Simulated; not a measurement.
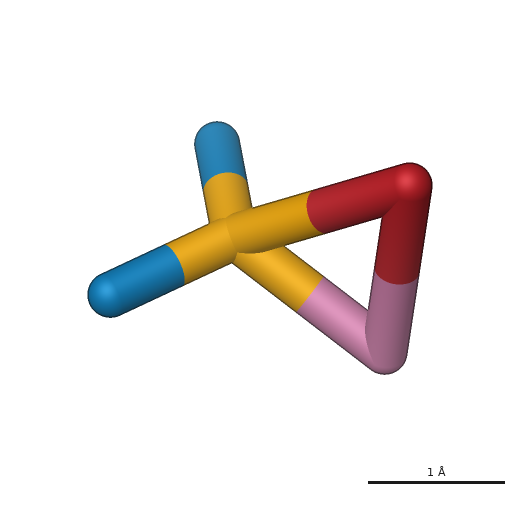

(Drawn from a calculation with the program.)

Stick drawing of a structure. Colours: carbon orange, oxygen pink, sulfur red, hydrogen blue.

Geometry: atoms displaced at random (about 0.02 Å) from a stationary point of PBE0-D4.

Identify the structure.

The molecule is CH₂OS. As SMILES it reads `C1OS1`.

Run time: the PBE-D4/def2-TZVPP run behind this (5 atoms in its input) took 1.1 s of wall time on 2 threads (processor not recorded). The program was a development build.
